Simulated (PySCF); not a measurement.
Run report: C3H8FNSi, NMR shielding calculation

The run: NMR shielding calculation of C3H8FNSi. Method and program: GIAO PBE0/pcSseg-1 NMR shielding, non-relativistic, gas phase (PySCF 2.14.0).

The geometry comes from this level: GFN2-xTB. Figures and captions count atoms from 1; the log counts them from 0 in places.

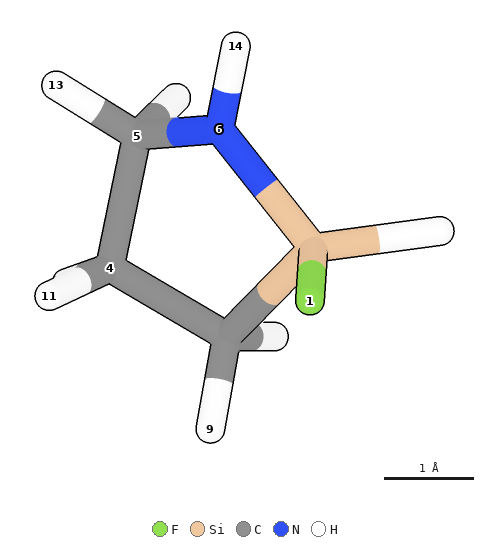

Fig. 1: The input geometry (stick view, seen at a tilt; atoms are numbered from 1 in the order of the input).

### Results in brief

| quantity | value |
| --- | --- |
| outcome | converged |
| total energy | −562.849721 hartree |
| HOMO | −7.02 eV |
| LUMO | 1.22 eV |
| dipole moment | 2.39 D |
| isotropic shielding, F | 330.4 ppm |
| isotropic shielding, Si | 349.2 ppm |
| isotropic shielding, C | 138.8 to 173.8 ppm |
| isotropic shielding, N | 212.0 ppm |
| isotropic shielding, H | 26.6 to 31.3 ppm |
| hardware | 1 CPU thread, shared host |
| wall time | 12 s |
| peak memory | 0.71 GiB |

### The input
```
{"job": {"kind": "nmr", "xc": "PBE0", "basis": "pcSseg-1"}, "charge": 0, "multiplicity": 1}
F      0.740573     2.302826     1.346888
Si     0.416459     1.474945    -0.003142
C      1.275571    -0.208507    -0.147260
C      0.191997    -1.206188     0.273925
C     -1.158088    -0.651582    -0.178486
N     -1.132393     0.767204     0.128862
H      0.673822     2.436178    -1.063058
H      1.569810    -0.394073    -1.179911
H      2.167827    -0.322449     0.463631
H      0.363239    -2.201302    -0.138566
H      0.184775    -1.280893     1.361969
H     -1.299502    -0.825494    -1.254771
H     -1.983059    -1.132530     0.355046
H     -2.011709     1.241393     0.012707
```

The first line tells a small driver script what to run in PySCF; the rest is the geometry in Å.

Command:
```bash
OMP_NUM_THREADS=1 python <driver script> task.json out
```

### What the program printed
```
coarse grid: 11992 points
cycle   1  E = -562.7294151848  dE =  6.575e-01  |g| = 6.529e-01  |ddm| = 3.319e+00
cycle   2  E = -562.6617512763  dE =  6.766e-02  |g| = 9.262e-01  |ddm| = 1.190e+00
cycle   3  E = -562.8105733332  dE = -1.488e-01  |g| = 5.489e-02  |ddm| = 7.197e-01
cycle   4  E = -562.8109600943  dE = -3.868e-04  |g| = 3.148e-02  |ddm| = 6.299e-02
cycle   5  E = -562.8111726972  dE = -2.126e-04  |g| = 5.044e-03  |ddm| = 2.771e-02
cycle   6  E = -562.8111775585  dE = -4.861e-06  |g| = 1.812e-03  |ddm| = 5.577e-03
final grid: 111128 points
cycle   7  E = -562.8497024495  dE = -2.753e-05  |g| = 8.714e-03  |ddm| = 2.348e-02
cycle   8  E = -562.8496865425  dE =  1.591e-05  |g| = 1.215e-02  |ddm| = 1.727e-02
cycle   9  E = -562.8497204197  dE = -3.388e-05  |g| = 8.748e-04  |ddm| = 1.011e-02
cycle  10  E = -562.8497205480  dE = -1.283e-07  |g| = 2.721e-04  |ddm| = 7.495e-04
cycle  11  E = -562.8497205617  dE = -1.371e-08  |g| = 3.358e-05  |ddm| = 2.280e-04
cycle  12  E = -562.8497205619  dE = -1.628e-10  |g| = 1.590e-05  |ddm| = 3.582e-05
```

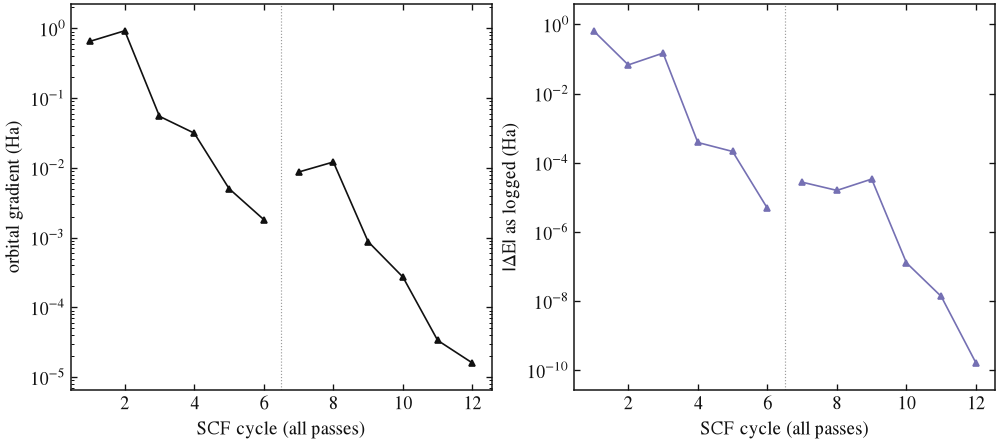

Fig. 2: Convergence of the self-consistent field: orbital gradient and size of the energy change against the SCF cycle. The dotted line marks the change from a coarse to the final integration grid. The first 6 cycles use a coarse grid, the final grid takes over at cycle 7, and the field converges after 12 cycles in all.

```
converged SCF energy = -562.8497205619

GIAO shielding tensors (ppm)
atom      isotropic    diamagn.    paramagn.     s11        s22        s33       span
  0 F      330.397     468.272    -137.875    273.272    340.895    377.024    103.752
  1 Si     349.182     878.040    -528.858    325.442    355.051    367.052     41.609
  2 C      173.760     254.782     -81.022    166.093    174.150    181.036     14.944
  3 C      159.857     247.483     -87.626    145.791    160.474    173.306     27.516
  4 C      138.849     244.399    -105.550    118.650    135.810    162.087     43.438
  5 N      211.979     322.748    -110.769    174.013    216.401    245.524     71.511
  6 H       26.560      28.630      -2.070     22.569     24.282     32.830     10.261
  7 H       31.327      31.318       0.009     26.563     28.606     38.811     12.247
  8 H       30.761      30.436       0.325     26.380     27.788     38.115     11.735
  9 H       29.811      30.093      -0.282     24.840     27.523     37.070     12.230
 10 H       29.886      30.887      -1.001     25.046     27.640     36.972     11.926
 11 H       28.730      30.194      -1.465     23.496     26.764     35.929     12.433
 12 H       28.368      29.205      -0.837     23.395     26.688     35.021     11.625
 13 H       30.246      31.342      -1.096     21.989     27.441     41.306     19.317
```

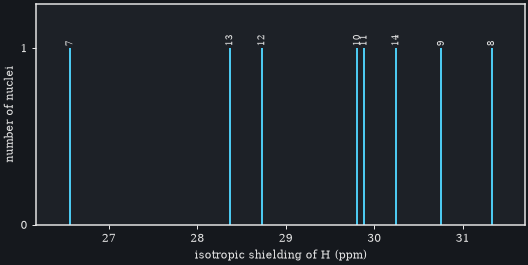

Fig. 3: Isotropic shieldings of the hydrogen nuclei in this fixed geometry, labelled by atom number; shielding grows to the right, so chemical shift grows to the left. The least shielded is H7 (26.6 ppm), the most shielded H8 (31.3 ppm).

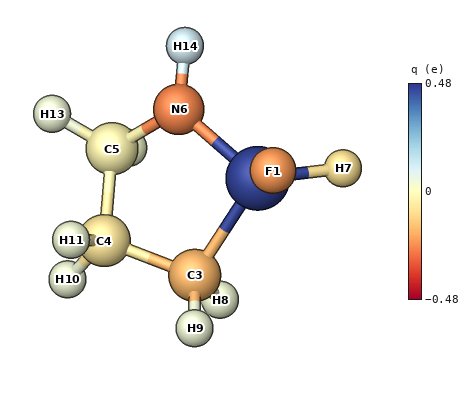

Fig. 4: Hirshfeld charges, as the colour of each atom (ball-and-stick view, seen at a tilt; atoms are numbered from 1 in the order of the input). By element: F −0.22, Si +0.45, C −0.17 to −0.02, N −0.25 and H −0.08 to +0.12 e.

Hardware used: one thread of Arm Neoverse V2. The machine was shared with other jobs.
